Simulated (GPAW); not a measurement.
## Quasiparticle gap of BeSe (honeycomb monolayer) in GPAW

Wanted: ground state, empty states, screening and self-energy for BeSe (honeycomb monolayer).

Main program and level: GPAW 26.7.0; LDA and many-body steps on it, plane waves.

## (1) The structure

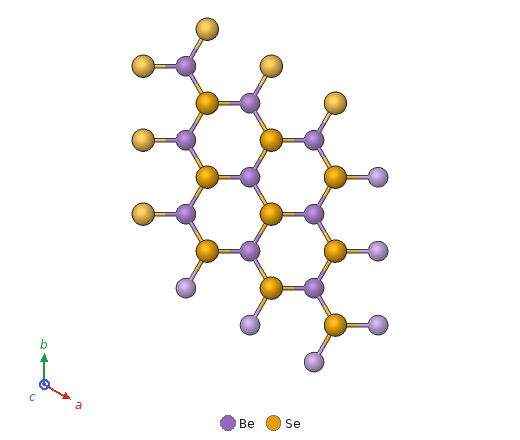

The starting structure, seen from above (beryllium purple, selenium orange). 3×3×1 cells are drawn. Some periodic images of atoms are drawn too.

The cell holds 2 atoms: 1 Be and 1 Se. Cell: a = 3.376 Å, b = 3.376 Å, c = 11.400 Å, α = 90.0°, β = 90.0°, γ = 120.0°. Vacuum lies along c.

The start is a generated structure, not a measured one.

## (2) Relaxation

This step: GPAW 26.7.0; DFT, LDA, plane waves, PAW.

A relaxation at this level of theory: leftover forces would pass straight into the levels.

run.py reads:

```python
import json
import numpy as np
from gpaw.mpi import world
from ase import Atoms
from ase.constraints import FixSymmetry
from ase.filters import FrechetCellFilter
from ase.optimize import BFGS
from gpaw import GPAW, PW, FermiDirac

atoms = Atoms(['Be', 'Se'],
    cell=[[3.3763847079, 0.0000000000, 0.0000000000],
      [-1.6881923540, 2.9240349300, 0.0000000000],
      [0.0000000000, 0.0000000000, 11.4000000000]],
    scaled_positions=[[0.3333333333, 0.6666666667, 0.4824561404],
      [0.6666666667, 0.3333333333, 0.5175438596]],
    pbc=(True, True, False))
atoms.set_constraint(FixSymmetry(atoms))
atoms.calc = GPAW(mode=PW(700),
    xc='LDA',
    kpts={'size': (9, 9, 1), 'gamma': True},
    occupations=FermiDirac(0.02),
    convergence={'density': 1e-5},
    txt='relax.txt')
steps = []
opt = BFGS(FrechetCellFilter(atoms, mask=[1, 1, 0, 0, 0, 1]), logfile='bfgs.log')
opt.attach(lambda: steps.append([atoms.get_potential_energy(), atoms.cell[:], atoms.positions.copy(), atoms.get_forces()]))
converged = opt.run(fmax=0.03, steps=50)
res = {'converged': bool(converged), 'steps': steps, 'cell': atoms.cell[:], 'frac': atoms.get_scaled_positions()}

if world.rank == 0:
    with open('result.json', 'w') as f:
        json.dump(res, f, default=lambda x: x.tolist())
```

Command:

```console
mpirun -n 8 gpaw python run.py
```

Numbers of over 12 decimals in the logs are rounded to 6 here.

The log of the run:

```text
Step     Time          Energy          fmax
BFGS:    0        -8.975259        2.298431
BFGS:    1        -9.102612        1.585917
BFGS:    2        -9.234153        0.376850
[...]
BFGS:    8        -9.302845        0.043360
BFGS:    9        -9.303135        0.002935
```

Elapsed: 31 s, on 8 MPI ranks of AMD EPYC 7R43, shared host; peak memory 1.7 GiB; 3.8 min of CPU time.

Step by step:

| step | energy less that of the first step (eV) | largest force (eV/Å) |
| --- | --- | --- |
| 1 | 0.0000 | 0.0947 |
| 2 | -0.1274 | 0.0862 |
| 3 | -0.2589 | 0.3768 |
| 4 | -0.2668 | 0.3926 |
| 5 | -0.2764 | 0.3692 |
| 6 | -0.2908 | 0.2890 |
| 7 | -0.3082 | 0.1713 |
| 8 | -0.3230 | 0.0661 |
| 9 | -0.3276 | 0.0165 |
| 10 | -0.3279 | 0.0029 |

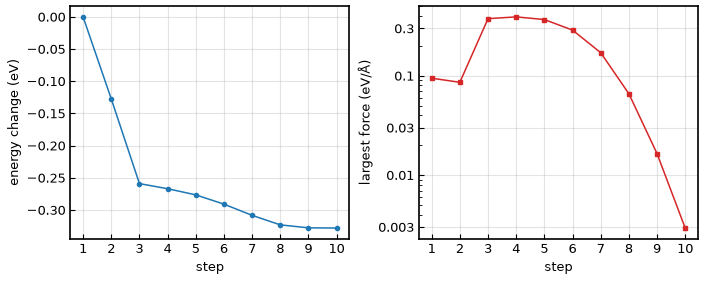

Energy and largest force along the relaxation.

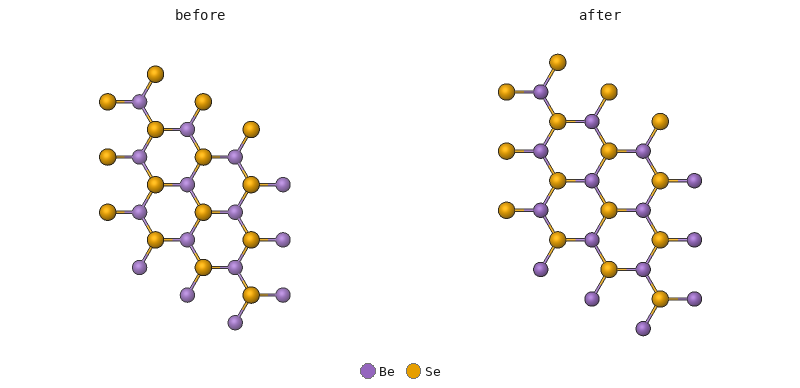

Before and after, at one scale.

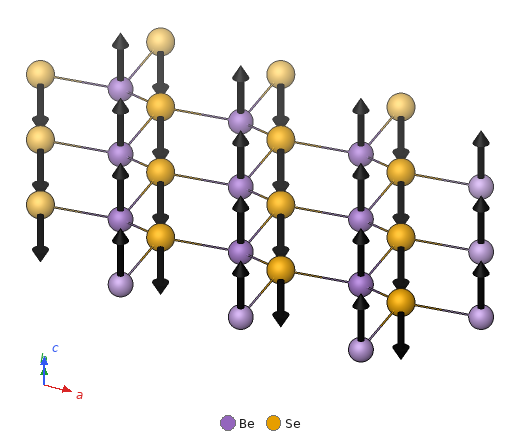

Displacements in the relaxation, exaggerated; the longest in the cell stands for 0.20 Å. 3×3×1 cells are drawn. Some periodic images of atoms are drawn too.

The atoms that moved most (Å):

| atom | dx | dy | dz | length |
| --- | --- | --- | --- | --- |
| Be1 | 0.000 | 0.000 | 0.198 | 0.198 |
| Se2 | 0.000 | 0.000 | -0.198 | 0.198 |

Final coordinates:

```xyz
2
Lattice="3.6178 0.0000 0.0000 -1.8089 3.1331 0.0000 0.0000 0.0000 11.4000" Properties=species:S:1:pos:R:3
Be    0.0000    2.0887    5.6977
Se    1.8089    1.0444    5.7023
```

## (3) Ground state

The ground-state density comes first.

run.py reads:

```python
import json
import numpy as np
from gpaw.mpi import world
from ase import Atoms
from gpaw import GPAW, PW, FermiDirac

atoms = Atoms(['Be', 'Se'],
    cell=[[3.6177886024, 0.0000000000, 0.0000000000],
      [-1.8088943012, 3.1330968352, 0.0000000000],
      [0.0000000000, 0.0000000000, 11.4000000000]],
    scaled_positions=[[0.3333333333, 0.6666666667, 0.4998008795],
      [0.6666666667, 0.3333333333, 0.5001988892]],
    pbc=(True, True, False))
calc = GPAW(mode=PW(600),
    xc='LDA',
    kpts={'size': (12, 12, 1), 'gamma': True},
    occupations=FermiDirac(0.001),
    nbands=-7,
    convergence={'density': 1e-6, 'bands': -3},
    maxiter=100,
    txt='gs.txt')
atoms.calc = calc
res = {'energy': atoms.get_potential_energy()}
kpts = calc.get_ibz_k_points()
res['kpts'] = kpts
res['eigenvalues'] = [calc.get_eigenvalues(kpt=k) for k in range(len(kpts))]
res['n_electrons'] = calc.get_number_of_electrons()
calc.write('gs.gpw')

if world.rank == 0:
    with open('result.json', 'w') as f:
        json.dump(res, f, default=lambda x: x.tolist())
```

Command:

```console
mpirun -n 8 gpaw python run.py
```

The log of the run:

```text
__  _  _
 | _ |_)|_||  |
 |__||  | ||/\| - 26.7.0

Input parameters:
  mode=PW(ecut=600.0),
  convergence={'density': 1e-06, 'bands': -3},
  kpts=MonkhorstPack(size=(12, 12, 1), gamma=True),
  maxiter=100,
  nbands=-7,
  occupations=Occupations(name='fermi-dirac', width=0.001, fixmagmom=False),
  xc=XC(name='LDA')
  [... matrices ...]
Diagonalizing LCAO Hamiltonian
Converting LCAO to pw mode

        Be Se

Atoms  # Å, Bohr magnetons
|   | symbol |         x |        y |        z |    initial magnetic moments |
| 0 |     Be | -0.000000 | 2.088731 | 5.697730 | ( 0.0000,  0.0000,  0.0000) |
| 1 |     Se |  1.808894 | 1.044366 | 5.702267 | ( 0.0000,  0.0000,  0.0000) |

Unit cell  # Å
| periodic |         x |        y |         z |   lengths |     angles |
|      yes |  3.617789 | 0.000000 |  0.000000 |  3.617789 |  90.000000 |
|      yes | -1.808894 | 3.133097 |  0.000000 |  3.617789 |  90.000000 |
|       no |  0.000000 | 0.000000 | 11.400000 | 11.400000 | 120.000000 |

Number of symmetries: 6
Symmetry operations  # r_c * U_cc + t_c -> r_c
|   | kind |            matrix            |
| 0 |  σ   |  1, 1, 0,  0,-1, 0,  0, 0, 1 |
| 1 |  E   |  1, 0, 0,  0, 1, 0,  0, 0, 1 |
| 2 |  C3  |  0, 1, 0, -1,-1, 0,  0, 0, 1 |
| 3 |  σ   |  0,-1, 0, -1, 0, 0,  0, 0, 1 |
| 4 |  σ   | -1, 0, 0,  1, 1, 0,  0, 0, 1 |
| 5 |  C3  | -1,-1, 0,  1, 0, 0,  0, 0, 1 |

BZ-sampling:
  Number of BZ points: 144
  Number of IBZ points: 19

  Monkhorst-Pack size: [12, 12, 1]
  Monkhorst-Pack shift: [0.041667, 0.041667, 0.0]

K-points  # in reciprocal-cell coordinates
|     |                                coordinates |     weight |
|   0 | ( -0.00000000,  -0.00000000,   0.00000000) | 0.00694444 |
|   1 | (  0.08333333,  -0.00000000,   0.00000000) | 0.04166667 |
|   2 | (  0.16666667,  -0.08333333,   0.00000000) | 0.04166667 |
|   3 | (  0.16666667,  -0.00000000,   0.00000000) | 0.04166667 |
|   4 | (  0.25000000,  -0.08333333,   0.00000000) | 0.08333333 |
|   5 | (  0.25000000,  -0.00000000,   0.00000000) | 0.04166667 |
|   6 | (  0.33333333,  -0.16666667,   0.00000000) | 0.04166667 |
|   7 | (  0.33333333,  -0.08333333,   0.00000000) | 0.08333333 |
|   8 | (  0.33333333,  -0.00000000,   0.00000000) | 0.04166667 |
|   9 | (  0.33333333,   0.33333333,   0.00000000) | 0.01388889 |
| ... |                                            |            |
|  18 | (  0.50000000,   0.50000000,   0.00000000) | 0.02083333 |

Plane wave coefficients: 4334
Cutoff: 600.0 eV

Spin-components: 1 (collinear spins)
Bands:           11
Projectors:      8
Spin-degeneracy: 2
Datatype:        complex128

  Storage: CPU
  Wave functions: 14_415_984 bytes (1_801_998 per core)
  Projectors: 24_900_336 bytes (3_112_542 per core)
  [... matrices ...]
Parallelization:
  kpt:    4
  domain: 2
  band:   1

Density:
  Valence electrons: 8.0
  Components: 1
  Grid points: [21 21 70]
  Charge: 0.0  # |e|

Potential:
  Grid points: [21 21 70]

species:
  Be:
    name:    Beryllium
    Z:       4.0
    valence: 2
    core:    2
    charge:  0.0  # [|e|]
    compensation charges:
      type: gauss
      rc: 0.25  # [Å]
      lmax: 2
    cutoffs:
      filter: 1.42  # [Å]
      core: 1.84  # [Å]
    projectors
    | kind |    occ | energy [eV] | rcut [Å] |
    |   2s |  2.000 |      -5.600 |    0.794 |
    |   2p |  0.000 |      -2.099 |    0.794 |
    |    s |        |      21.612 |    0.794 |

    Using partial waves for Be as LCAO basis

  Se:
    name:    Selenium
    Z:       34.0
    valence: 6
    core:    28
    charge:  0.0  # [|e|]
    compensation charges:
      type: gauss
      rc: 0.27  # [Å]
      lmax: 2
    cutoffs:
      filter: 1.77  # [Å]
      core: 2.67  # [Å]
    projectors
    | kind |    occ | energy [eV] | rcut [Å] |
    |   4s |  2.000 |     -17.472 |    0.847 |
    |   4p |  4.000 |      -6.656 |    1.005 |
    |    s |        |       9.739 |    0.847 |
    |    p |        |      20.555 |    1.005 |
    |    d |        |       0.000 |    0.847 |

    Using partial waves for Se as LCAO basis

Reference energy: -66410.362087  # eV

eigensolver:
  PPCG
  Converge bands: -3
  niter=2

density mixing:
  MSR1-Mixer
  Pratt-step length: 0.05
  Maximum mixing coefficient: 0.75
  Old densities: 10
  SVD Regularization: 0.005
  Good broyden scale: 1.0
  Trust region scale: 1.0
  Backstep threshold: 4.0
  History deletion threshold: 6.0
  Fourier metric: weight=20.0, sigma=0.015

occupation numbers:
  Fermi-Dirac:
    width: 0.0010  # eV

poisson solver:
  ecut: 4800.0  # eV

xc functional:
  name: None

Initialization done in: 1.432 s

convergence criteria:
- Maximum integral of absolute [dens]ity change: 1e-06 electrons / valence electron
- Maximum [total energy] change in last 3 cyles: 0.0005 eV / valence electron
- Maximum integral of absolute [eigenst]ate change: 4e-08 eV^2 / valence electron
maximum number of iterations: 100

SCF iterations
|iter     |     time |      energy | eigst |  dens |
|iter:   1|  |   -9.509646 | +1.14 |       |
|iter:   2|  |   -9.491293 | -0.07 | -0.90 |
|iter:   3|  |   -9.303622 | -0.27 | -0.93 |
|iter:   4|  |   -9.302044 | -0.96 | -1.52 |
|iter:   5|  |   -9.302132c| -1.85 | -1.95 |
|iter:   6|  |   -9.302148c| -3.15 | -2.48 |
|iter:   7|  |   -9.302152c| -4.09 | -3.33 |
|iter:   8|  |   -9.302152c| -5.07 | -3.76 |
|iter:   9|  |   -9.302152c| -5.84 | -4.40 |
|iter:  10|  |   -9.302153c| -6.53 | -5.04 |
|iter:  11|  |   -9.302153c| -7.19 | -5.35 |
|iter:  12|  |   -9.302153c| -7.60c| -5.81 |
|iter:  13|  |   -9.302153c| -7.90c| -6.24c|

Converged in 13 steps
SCF loop duration: 3.020 s (0.232 s/step)
Energy contributions relative to reference atoms: (reference = -66410.362087)
  [... matrices ...]
Energy contributions:
  Kinetic:          16.337852
  Coulomb:         -15.084177
  Zero:             -0.039038
  External:          0.000000
  Xc:              -10.516790
  Entropy:          -0.000000
  Spinorbit:         0.000000
  ----------------------------
  Free energy:      -9.302153
  Extrapolated:     -9.302153

dipole moment: (0.753270, -0.434893, -0.000788)  # |e|*Ang

Fermi level: -2.195
Eigenvalues  # (at kpt = [-0.000, -0.000, 0.000])
| band index |      eig [eV] | occ [0-2] |
|          0 |       -16.160 |     2.000 |
|          1 |        -5.720 |     2.000 |
|          2 |        -4.102 |     2.000 |
|          3 |        -4.102 |     2.000 |
|          4 |         0.717 |     0.000 |
|          5 |         2.415 |     0.000 |
|          6 |         2.565 |     0.000 |
|          7 |         2.565 |     0.000 |
|          8 |         2.933 |     0.000 |
|          9 |         4.024 |     0.000 |
|         10 |         5.323 |     0.000 |

Gap: 3.844 eV
Transition (v -> c):
  (s=0, k=9, n=3, [0.33, 0.33, 0.00]) -> (s=0, k=18, n=4, [0.50, 0.50, 0.00])
Direct/indirect transitions are different
Direct gap: 3.887 eV
Transition at: (s=0, k=9, n=3, [0.33, 0.33, 0.00])
vacuum-level: 2.751  # V
# Writing to gs.gpw (mode='')
  [... matrices ...]
```

Wall time 7.1 s (8 MPI ranks); peak memory 1.3 GiB.

This step gave:

```
total energy               : -9.302 eV
gap                        : 3.844 eV
k of the valence top       : 0.3333, 0.3333, 0
k of the conduction bottom : 0.5, 0.5, 0
least direct gap           : 3.887 eV
```

The gap is indirect, with the least direct gap 0.04 eV higher.

## (4) Empty states on the mesh, 12×12×1 mesh, 303 bands

The sums over transitions need many empty states on a uniform mesh; this step solves for them.

run.py reads:

```python
import json
import numpy as np
from gpaw.mpi import world
from gpaw import GPAW

calc = GPAW('gs.gpw').fixed_density(kpts={'size': (12, 12, 1), 'gamma': True},
    nbands=353,
    convergence={'bands': 303},
    txt='nscf.txt')
calc.write('full.gpw', mode='all')
res = {}
kpts = calc.get_ibz_k_points()
res['kpts'] = kpts
res['eigenvalues'] = [calc.get_eigenvalues(kpt=k) for k in range(len(kpts))]
res['n_electrons'] = calc.get_number_of_electrons()

if world.rank == 0:
    with open('result.json', 'w') as f:
        json.dump(res, f, default=lambda x: x.tolist())
```

Command:

```console
mpirun -n 8 gpaw python run.py
```

The log of the run:

```text
Diagonalizing LCAO Hamiltonian
Converting LCAO to pw mode
convergence criteria:
- Maximum integral of absolute [eigenst]ate change: 4e-08 eV^2 / valence electron
maximum number of iterations: 100

SCF iterations
|iter     |     time |      energy | eigst |  dens |
|iter:   1|  |             | +5.26 |       |
|iter:   2|  |             | +4.09 |       |
|iter:   3|  |             | +2.99 |       |
[...]
|iter:  18|  |             | -7.02 |       |
|iter:  19|  |             | -7.35 |       |
|iter:  20|  |             | -7.56c|       |
SCF steps: 20
  __  _  _
 | _ |_)|_||  |
 |__||  | ||/\| - 26.7.0

Input parameters:
  mode=PW(ecut=600.0),
  convergence={'bands': 303},
  gpts=array([21, 21, 70]),
  kpts=MonkhorstPack(size=(12, 12, 1), gamma=True),
  maxiter=100,
  nbands=353,
  occupations=Occupations(name='fermi-dirac', width=0.001, fixmagmom=False),
  parallel={},
  xc=XC(name='LDA')
# Writing to full.gpw (mode='all')
  [... matrices ...]

timing:  # [seconds]
  Total: 0.455  # ━━━━━━━━━━━━━━━━━━━━━━━━━━━━━━━━━━━━━━━━━━━━━━━━━━━━━━━━━━━
```

The job ended after 2.5 min (8 MPI ranks; peak memory 2.2 GiB; 20 min of CPU time).

This step gave:

```
gap                                                           : 3.844 eV
k of the valence top                                          : 0.3333, 0.3333, 0
k of the conduction bottom                                    : 0.5, 0.5, 0
least direct gap                                              : 3.887 eV
k points computed                                             : 19
lowest point of the top converged band, above the valence top : 101.0836 eV
```

On this mesh the gap is 3.844 eV.

[end of part 1 of 2]

[Paths, hosts, dates, memory and timing lines, banners, echoed tables and standing remarks are left out of the program output.]

[Logs are printed without paths, hosts, clocks, repeated set-up lines and the standing remarks that a program may print on its own settings, such as how far it seeks lower states.]

[Runs of the session that timed out or met a known fault of the program may be left out.]

[Hosts, paths, dates, database ids (printed as entryN), source tags and the programs' standing remarks are cut or masked in the printed files.]
